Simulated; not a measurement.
**VF2: one candidate of a structure search**

Where does this trial cell of VF2 go when cell and atoms are let free?

Computed with an electronic-structure code (DFT PBE, scalar-relativistic, plane waves, PAW, unless a step's input says otherwise).

## (1) The system as given

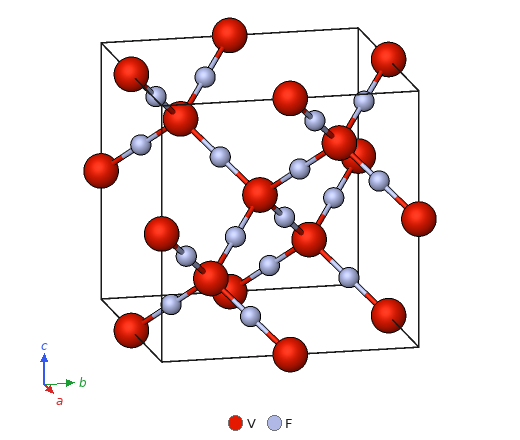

The starting structure, seen slightly off an axis (vanadium red, fluorine light blue). The cell drawn here is the conventional one.

Structure file:

```
CELL_PARAMETERS angstrom
0.00000 4.58522 4.58522
4.58522 0.00000 4.58522
4.58522 4.58522 0.00000
ATOMIC_POSITIONS crystal
V 0.50000 0.50000 0.50000
V 0.75000 0.75000 0.75000
F 0.12500 0.62500 0.62500
F 0.62500 0.12500 0.62500
F 0.62500 0.62500 0.12500
F 0.62500 0.62500 0.62500
```

The cell is invented: 4-connected net, bridging atoms on its edges (Fd-3m, No. 227). Lengths come from tabulated atomic sizes and are only a guess.

## (2) A first look at the guess

The input, input.yaml:

```yaml
crystal:
  lattice:
    - [0.0, 4.5852247, 4.5852247]
    - [4.5852247, 0.0, 4.5852247]
    - [4.5852247, 4.5852247, 0.0]
  atoms:
    - { symbol: V, position: [0.5, 0.5, 0.5], spin: 2.0 }
    - { symbol: V, position: [0.75, 0.75, 0.75], spin: 2.0 }
    - { symbol: F, position: [0.125, 0.625, 0.625] }
    - { symbol: F, position: [0.625, 0.125, 0.625] }
    - { symbol: F, position: [0.625, 0.625, 0.125] }
    - { symbol: F, position: [0.625, 0.625, 0.625] }
basis:
  ecutwfc: 420
kpoints:
  mp_grid: { grid: [4, 4, 4] }
hamiltonian:
  xc: pbe
scf:
  occupations: { method: gaussian, width: 0.1 }
  lower_state_search: "off"
output:
  forces: true
  stress: true
  eigenvalues: true
  populations: true
magnetization:
  spin_polarized: true
```

Run with:

```
$ dft run input.yaml --threads 1 --pin off --max-ram 2560MiB --backend cpu --events-out ev --progress --plain --runs-dir out
```

Log:

```text
[... 40 lines left out ...]
SCF 1 converged in 11 iterations: F = -9059.434313 eV  dr2 = 8.27e-9
SCF converged after 11 iterations
Magnetization: 6.0000 μB (30.0000 up, 24.0000 down)
Absolute magnetization: 6.1030 μB (∫|ρ↑−ρ↓|, with the PAW one-centre terms)
Spin contamination: 0.0143 ħ² per cell (⟨S²⟩ above its minimum at these occupations)
Per-site moments (μB) at R_I (Å): [(2.1685864841368856, 0.8190024711536007), (2.168586484136884, 0.8190024711536003), (0.021638996278080445, 0.8190024711536007), (0.021638996278080504, 0.8190024711536007), (0.021638996278080296, 0.8190024711536007), (0.02163899627808043, 0.8190024711536003)]
Free energy (F): -9059.434313 eV
Harris-Foulkes:  -9059.434313 eV  (|F-HF|=7.53e-10)
Internal energy: -9059.396181 eV  (E = F + TS)
E sigma→0 (E₀):  -9059.415247 eV
Entropy (-TS):   -0.038132 eV (-6.355 meV/atom)
Fermi energy:    2.255817 eV
--- Per-component energies (eV) ---
  E_band       = -982.635676
  E_kinetic    = 1491.812513
  E_local      = -9212.746608  (includes V_loc(G=0)·N_el)
  E_nonlocal   = 220.534978
  E_hartree    = 3961.310033
  E_xc         = -572.668732
  E_vxc        = -729.497934  (∫ρ·V_xc dr)
  E_paw        = -3038.584012  (= ΣΔE_a)
  E_vpaw       = -675.358687  (= ΣTr[D̂ρ^β])
  E_aug_tail   = 0.008876  (compensation charges beyond the density's cutoff)
  E_ewald      = -1909.063230
  E_smearing   = -0.038132  (= −TS)
  E_closure    = -0.000000  (closes the sum)
  Σ components = -9059.434313   (vs F -9059.434313, Δ=0.00e0)
--- Forces (eV/Å), atoms counted from 1 ---
  atom   1  V     -0.00000000    -0.00000000     0.00000000
  atom   2  V      0.00000000     0.00000000     0.00000000
  atom   3  F      0.00000000    -0.00000000    -0.00000000
  atom   4  F     -0.00000000    -0.00000000    -0.00000000
  atom   5  F     -0.00000000     0.00000000    -0.00000000
  atom   6  F      0.00000000     0.00000000     0.00000000
  max |Σ_I F_I| component: 1.62e-17 eV/Å
--- Stress (GPa, compression-positive) ---
        0.376265       0.000000       0.000000
       -0.000000       0.376265       0.000000
        0.000000       0.000000       0.376265
  P = ⅓ Tr σ = 0.3763 GPa (3.763 kbar)
--- Band table (eV; the first three rows and the last of 16) ---
  k-point 0 ↑: bands = ["-63.3494", "-63.3480", "-37.3253", "-37.3253", "-37.3253", "-37.2929", "-37.2929", "-37.2929", "-23.6196", "-23.4196", "-23.4196", "-23.4196", "-6.5994", "-6.0839", "-6.0839", "-6.0839", "-5.2971", "-5.2971", "-5.0319", "-5.0319", "-5.0319", "-4.3983", "-4.3983", "-4.3983", "1.0004", "1.0004", "1.8737", "1.8737", "1.8737", "2.0561", "2.0561", "2.1759", "3.2536", "3.2536", "3.2536"]
  k-point 1 ↑: bands = ["-63.3492", "-63.3482", "-37.3256", "-37.3256", "-37.3223", "-37.2959", "-37.2926", "-37.2926", "-23.5989", "-23.4407", "-23.4196", "-23.4196", "-6.5477", "-6.1400", "-6.0833", "-6.0833", "-5.2530", "-5.2530", "-5.0500", "-4.9938", "-4.9938", "-4.5086", "-4.5086", "-4.3979", "1.1035", "1.1035", "1.8355", "1.8355", "2.0267", "2.0801", "2.0801", "2.5866", "3.0014", "3.1738", "3.1738"]
  k-point 2 ↑: bands = ["-63.3491", "-63.3484", "-37.3258", "-37.3258", "-37.3183", "-37.3000", "-37.2923", "-37.2923", "-23.5700", "-23.4701", "-23.4196", "-23.4196", "-6.4759", "-6.2162", "-6.0825", "-6.0825", "-5.2141", "-5.2141", "-5.0679", "-4.8936", "-4.8936", "-4.6753", "-4.6753", "-4.3975", "1.2250", "1.2250", "1.7722", "1.7722", "2.1187", "2.1187", "2.3697", "2.5097", "3.0856", "3.0856", "3.6523"]
  k-point 7 ↓: bands = ["-60.6228", "-60.6228", "-34.6591", "-34.6591", "-34.6323", "-34.6323", "-34.6052", "-34.6052", "-23.4577", "-23.4577", "-23.3462", "-23.3462", "-6.1583", "-6.1583", "-5.8881", "-5.8881", "-4.9777", "-4.9777", "-4.8267", "-4.8267", "-4.6330", "-4.6330", "-4.4869", "-4.4869", "4.0069", "4.0069", "4.2941", "4.2941", "4.4163", "4.4163", "4.5698", "4.5698", "4.6204", "4.6204", "5.0638"]
--- Löwdin populations: 6 sites ---
  site symbol       q [e]    m [muB]
     0      V     11.7462     2.9107
     1      V     11.7462     2.9107
     2      F      7.5736     0.0196
     3      F      7.5736     0.0196
     4      F      7.5736     0.0196
     5      F      7.5736     0.0196
  spilling = 0.003950 (of n_electrons = 54.000000)
```

Wall time 10 s (1 thread of Arm Neoverse V1, shared host); peak memory 0.47 GiB.

By site:

```
atom  moment in the atom's sphere (μB)  Löwdin electrons
  V1                              2.17             11.75
  V2                              2.17             11.75
  F3                              0.02              7.57
  F4                              0.02              7.57
  F5                              0.02              7.57
  F6                              0.02              7.57
```

The Löwdin counts miss 0.21 of the 54 electrons, which the atomic orbitals do not span, so they are no charges.

Read-out: pressure 0.4 GPa, largest force 0.00 eV/Å, gap on this mesh none (metal). The relaxation goes to the converged mesh at once.

[end of part 1 of 2]
